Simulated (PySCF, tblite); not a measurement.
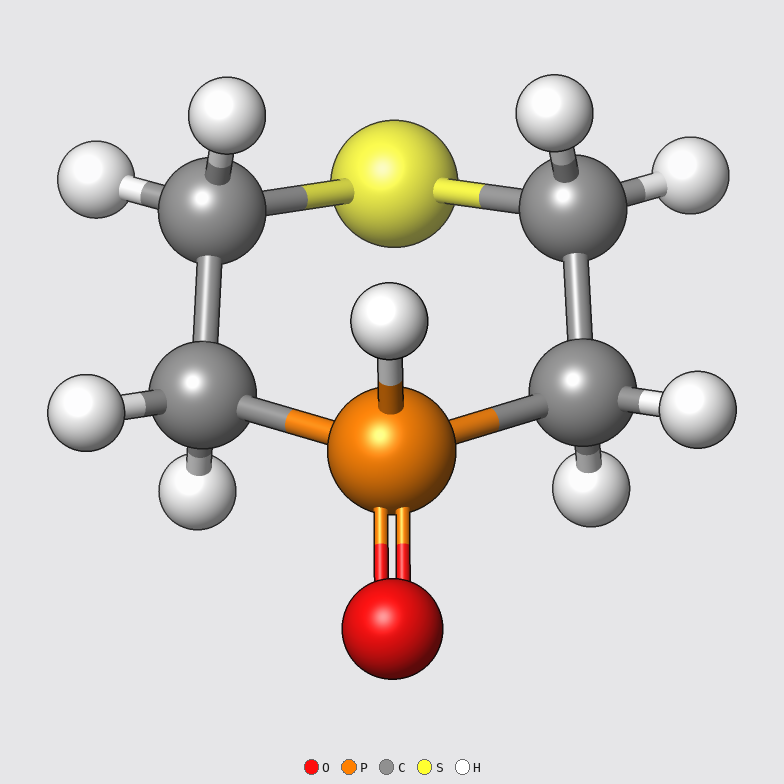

A ball-and-stick model of a molecule. Multiple sticks mark multiple bonds (one Kekulé form).

Computed geometry: GFN2-xTB optimisation. A GFN2-xTB frequency run at this geometry shows a minimum.

> What is the molecular formula?

C4H9OPS, 16 atoms: 4 carbon, 9 hydrogen, 1 oxygen, 1 phosphorus and 1 sulfur.

> Does it have rings?

Independent rings (smallest set): 1 of 6 members.

> How many sets of symmetry-equivalent atoms are there?

10: 1 O, 1 P, 2 C, 2 C, 1 S, 1 H, 2 H, 2 H, 2 H, 2 H.

More results for the same structure follow; atom numbers are the same in all pictures, views and colours differ.

Geometry

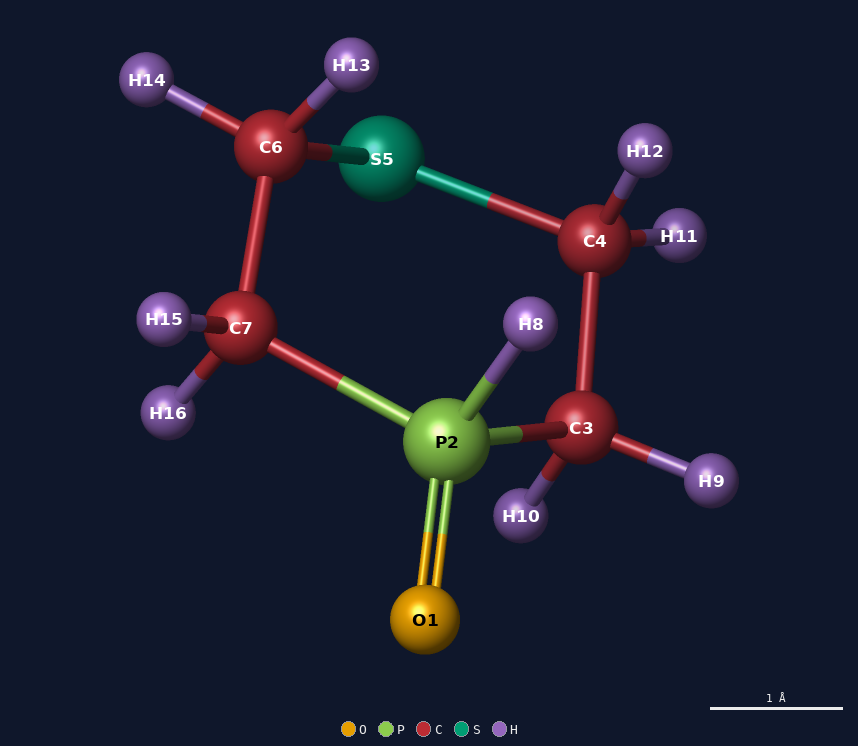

A GFN2-xTB frequency run at this geometry shows a minimum.

Estimate the angles O1–P2–C3, O1–P2–H8, C3–P2–C7, C3–P2–H8, C3–C4–S5, C3–C4–H11, C3–C4–H12, C4–C3–H9, C4–C3–H10, C4–S5–C6, S5–C4–H11, S5–C4–H12.

| angle | degrees |
| --- | --- |
| O1–P2–C3 | 114.6 |
| O1–P2–H8 | 114.6 |
| C3–P2–C7 | 105.7 |
| C3–P2–H8 | 102.9 |
| C3–C4–S5 | 111.7 |
| C3–C4–H11 | 111.2 |
| C3–C4–H12 | 111.5 |
| C4–C3–H9 | 111.2 |
| C4–C3–H10 | 111.1 |
| C4–S5–C6 | 99.0 |
| S5–C4–H11 | 105.4 |
| S5–C4–H12 | 107.8 |

Dipole moment

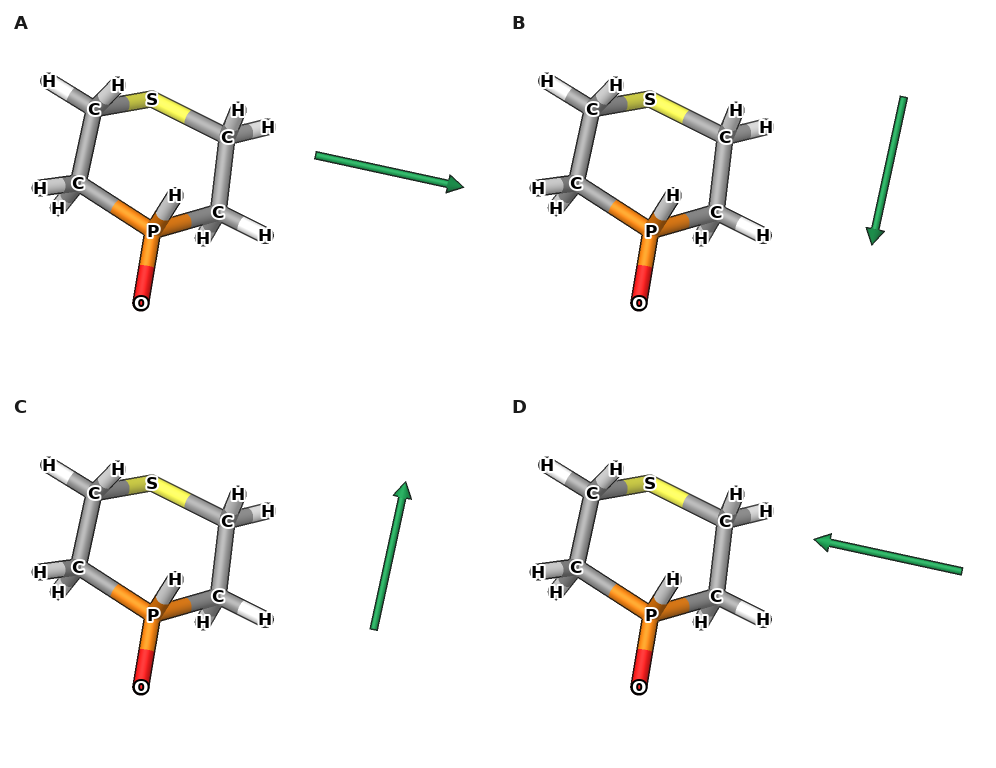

The same molecule four times, each with an arrow. A GFN2-xTB frequency run at this geometry shows a minimum. Method: PBE0/pcSseg-1, gas phase (PySCF 2.14.0).

> Which arrow points along the dipole moment, from the negative to the positive end?

C. The dipole moment is 3.33 D.

NMR shielding

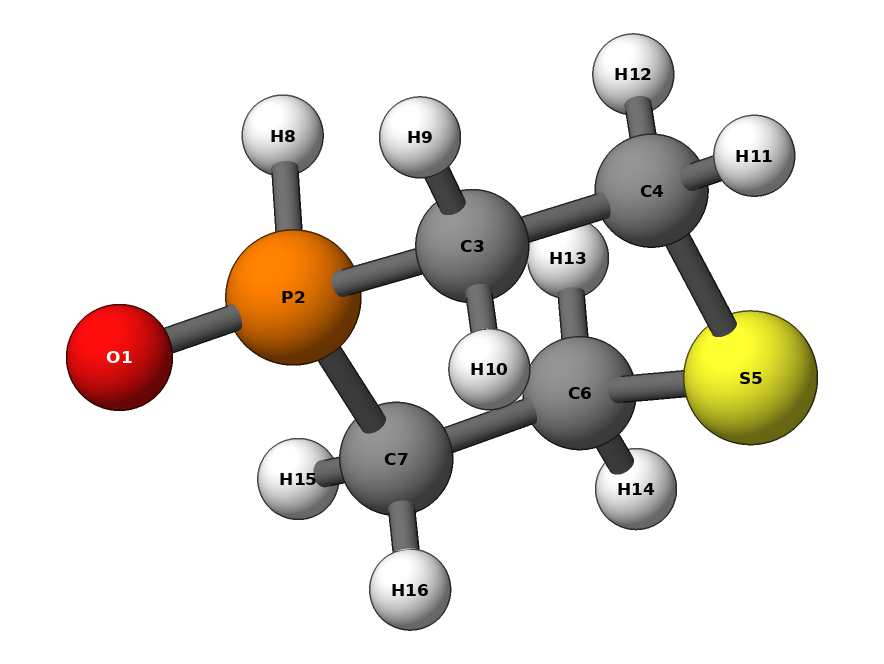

A GFN2-xTB frequency run at this geometry shows a minimum. Method: GIAO PBE0/pcSseg-1 NMR shielding, non-relativistic, gas phase (PySCF 2.14.0). Principal shieldings σ11 ≤ σ22 ≤ σ33, span Ω = σ33 − σ11, skew κ = 3(σiso − σ22)/Ω.

Give the shielding tensors of the P atoms.

```json
{"atom": "P2", "σ11": "234.3", "σ22": "240.5", "σ33": "493.7", "σiso": "322.8", "Ω": "259.5", "κ": "0.95"}
```

Shieldings and span in ppm.

Ring current

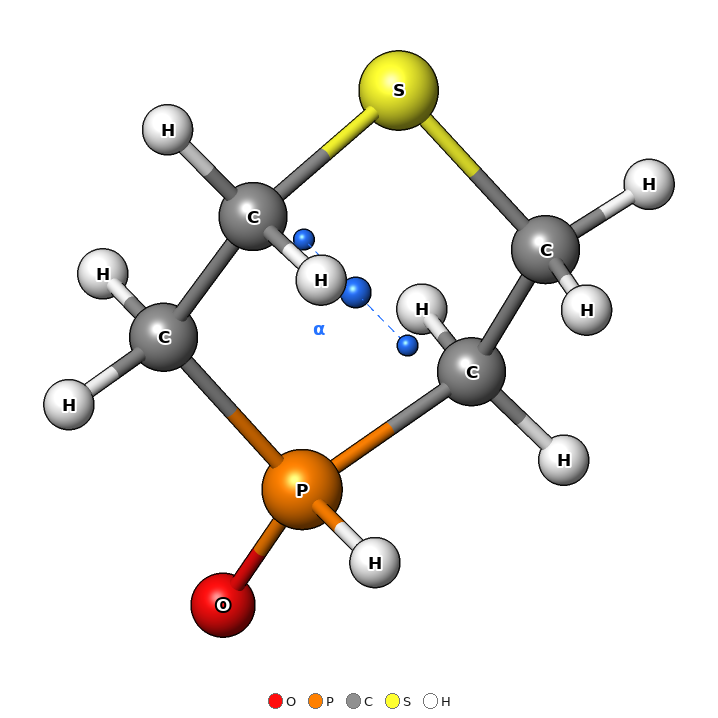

The small points mark where nucleus-independent chemical shifts (NICS) were computed: at the centre of each lettered ring and 1 Å above and below it. A GFN2-xTB frequency run at this geometry shows a minimum. Level of theory: GIAO PBE0/pcSseg-1 NMR shielding, non-relativistic, gas phase (PySCF 2.14.0).

Give NICS(0), NICS(1) and the out-of-plane component NICS(1)zz for each ring (means of the two sides).

```json
{"ring": "α", "members": "C4PS", "NICS(0)": "−3.8", "NICS(1)": "−2.8", "NICS(1)zz": "3.1"}
```

Values in ppm.

> What do the values say about the ring currents?

Ring α: weak, as in a non-aromatic ring. NICS is one index among several.

Quadrupole coupling

A GFN2-xTB frequency run at this geometry shows a minimum. Electric field gradients from the ground-state density, PBE0/pcSseg-1 (PySCF 2.14.0), non-relativistic apart from any core potentials.

Give the largest field-gradient component, the quadrupole coupling constant and the asymmetry for 17O at O1 (Q = −25.6 mb), 33S at S5 (Q = −67.81 mb), 2H at H8 (Q = 2.86 mb), 2H at H9 (Q = 2.86 mb).

```
atom  V_zz (a.u.)  e²qQ/h (MHz)     η
  O1        0.842         −5.07  0.02
  S5       −3.066          48.9  0.59
  H8        0.183         0.123  0.00
  H9        0.300         0.202  0.02
```

The geometry is semi-empirical. Around P such bond lengths and angles can be off by a tenth of an ångström or more and by several degrees, and values that hang on the shape move with them.

Run time: one of the runs behind this, the PBE0/pcSseg-1 NMR shielding run (16 atoms in its input), took 40 s of wall time on one thread (processor not recorded).
